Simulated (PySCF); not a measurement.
# Excited-state calculation of C₅H₇FGaN

The run: excited-state calculation of C₅H₇FGaN. Method and program: TDDFT PBE0/def2-SVPD, vertical, gas phase, core orbitals frozen in the response (PySCF 2.14.0).

The geometry comes from this level: GFN2-xTB.

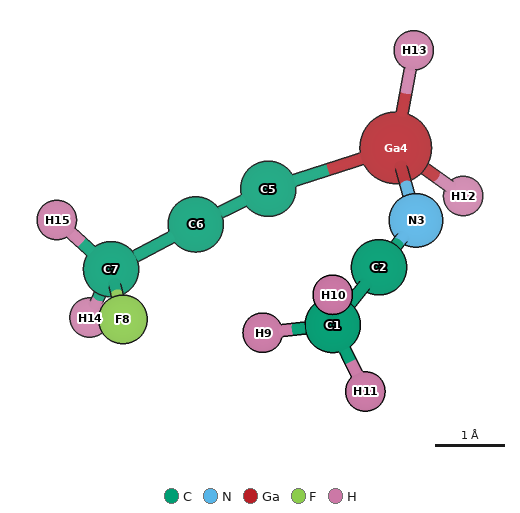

Figure 1. The structure as given in the input (ball-and-stick view, seen at a tilt; atoms are numbered from 1 in the order of the input). Sticks mark near contacts. Bond lengths as drawn: C–C 1.21 to 1.45 Å, C–F 1.39 Å, C–Ga 1.97 Å, C–H 1.09 to 1.10 Å, C–N 1.15 Å, Ga–H 1.54 Å and Ga–N 2.06 Å.

Results in brief:

```csv
quantity,value
outcome,converged
total energy,−2272.967923 hartree
HOMO,−7.12 eV
LUMO,−0.97 eV
dipole moment,5.37 D
mean polarisability,94.34 a.u.
lowest singlet excitation,4.89 eV
hardware,"1 CPU thread, shared host"
wall time,54 s
peak memory,0.94 GiB
```

Remarks:

Spin–orbit coupling is left out, which matters for the heavy atoms.

Input file:
```
{"job": {"kind": "uv", "xc": "PBE0", "basis": "def2-SVPD", "nstates": 6, "ntriplets": 2}, "charge": 0, "multiplicity": 1}
C      2.102877    -1.162771     0.004398
C      1.810619     0.218220    -0.141191
N      1.564641     1.334815    -0.256320
Ga    -0.023098     2.650023    -0.318267
C     -1.277179     1.154924    -0.060533
C     -1.775440     0.062280     0.102372
C     -2.296918    -1.278643     0.298151
F     -1.246128    -2.190649     0.333170
H      1.158967    -1.698105     0.131427
H      2.729017    -1.322525     0.881657
H      2.612105    -1.534805    -0.884144
H      0.121978     3.204836    -1.746083
H      0.284470     3.529445     0.906403
H     -2.947895    -1.585996    -0.528456
H     -2.822428    -1.373060     1.255504
```

The first line tells a small driver script what to run in PySCF; the rest is the geometry in Å.

Launched with:
```bash
OMP_NUM_THREADS=1 python <driver script> task.json out
```

Log:
```
coarse grid: 61040 points
cycle   1  E = -2272.8622997402  dE =  3.540e-01  |g| = 7.508e-01  |ddm| = 6.317e+00
cycle   2  E = -2272.6911578589  dE =  1.711e-01  |g| = 1.197e+00  |ddm| = 2.686e+00
cycle   3  E = -2272.9479211445  dE = -2.568e-01  |g| = 3.009e-01  |ddm| = 1.637e+00
cycle   4  E = -2272.9671868309  dE = -1.927e-02  |g| = 5.980e-02  |ddm| = 5.415e-01
cycle   5  E = -2272.9678612843  dE = -6.745e-04  |g| = 1.724e-02  |ddm| = 1.146e-01
cycle   6  E = -2272.9679192999  dE = -5.802e-05  |g| = 5.265e-03  |ddm| = 2.880e-02
cycle   7  E = -2272.9679239138  dE = -4.614e-06  |g| = 2.093e-03  |ddm| = 1.694e-02
final grid: 129536 points
cycle   8  E = -2272.9679181469  dE =  3.384e-06  |g| = 4.306e-03  |ddm| = 1.349e-02
cycle   9  E = -2272.9679005079  dE =  1.764e-05  |g| = 9.509e-03  |ddm| = 2.377e-02
cycle  10  E = -2272.9679226012  dE = -2.209e-05  |g| = 4.151e-04  |ddm| = 1.695e-02
cycle  11  E = -2272.9679226386  dE = -3.746e-08  |g| = 8.989e-05  |ddm| = 8.508e-04
cycle  12  E = -2272.9679226405  dE = -1.830e-09  |g| = 1.245e-05  |ddm| = 1.198e-04
cycle  13  E = -2272.9679226405  dE = -3.456e-11  |g| = 4.187e-06  |ddm| = 2.781e-05
```

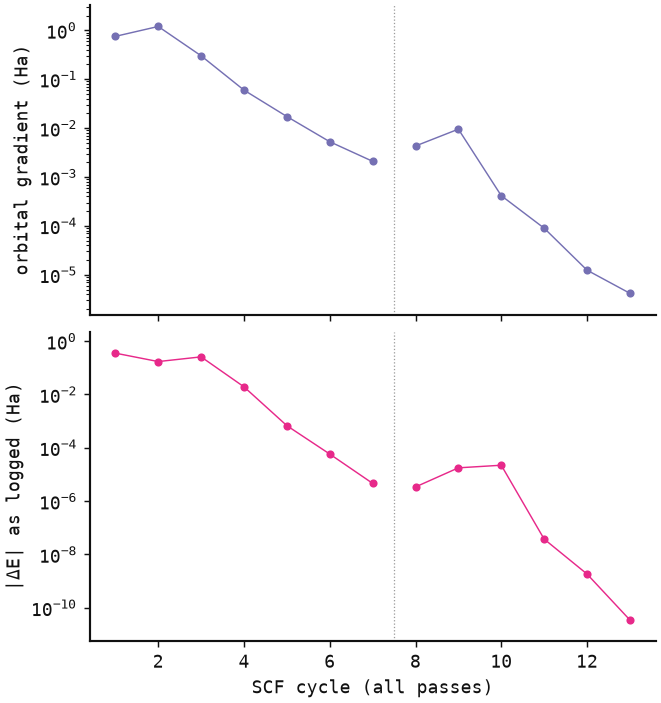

Figure 2. Convergence of the self-consistent field: orbital gradient and size of the energy change against the SCF cycle. The dotted line marks the change from a coarse to the final integration grid. The first 7 cycles use a coarse grid, the final grid takes over at cycle 8, and the field converges after 13 cycles in all.

```
converged SCF energy = -2272.9679226405

Static polarisability (au): isotropic 94.339, principal 73.082 88.928 121.008

Singlet excitations
state   eV       nm        f      main configurations
  1   4.8938    253.3   0.00012   H->L 0.91
  2   5.6707    218.6   0.02999   H->L+1 0.99
  3   5.6984    217.6   0.00931   H-1->L 0.87
  4   5.7071    217.2   0.00204   H->L+3 0.40, H-2->L 0.38
  5   6.0149    206.1   0.00015   H-2->L 0.57, H->L+3 0.38
  6   6.2338    198.9   0.00016   H-1->L+1 0.98

Triplet excitations (Tamm-Dancoff, eV): 4.6710 4.7104
```

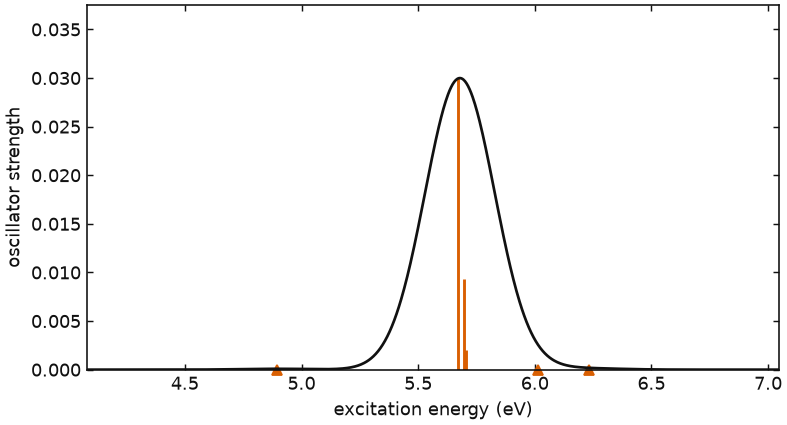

Figure 3. Computed excitations as sticks (degenerate states added up, dark ones marked on the axis), with a Gaussian envelope of 0.35 eV full width at half maximum, scaled to the tallest. Of the 6 states the lowest lies at 4.89 eV (f = 0.000); the strongest line is at 5.67 eV, or 219 nm (f = 0.030).

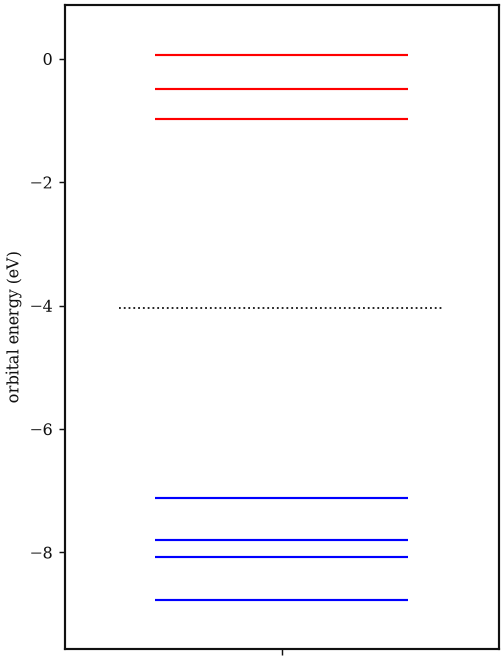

Figure 4. Orbital energies near the frontier; the dotted line parts filled from empty levels, and levels within 0.02 eV of each other stand side by side. Highest filled −7.12 eV, lowest empty −0.97 eV, 6.15 eV apart.

Hardware used: one thread of AMD EPYC 7B13. The machine was shared with other jobs.
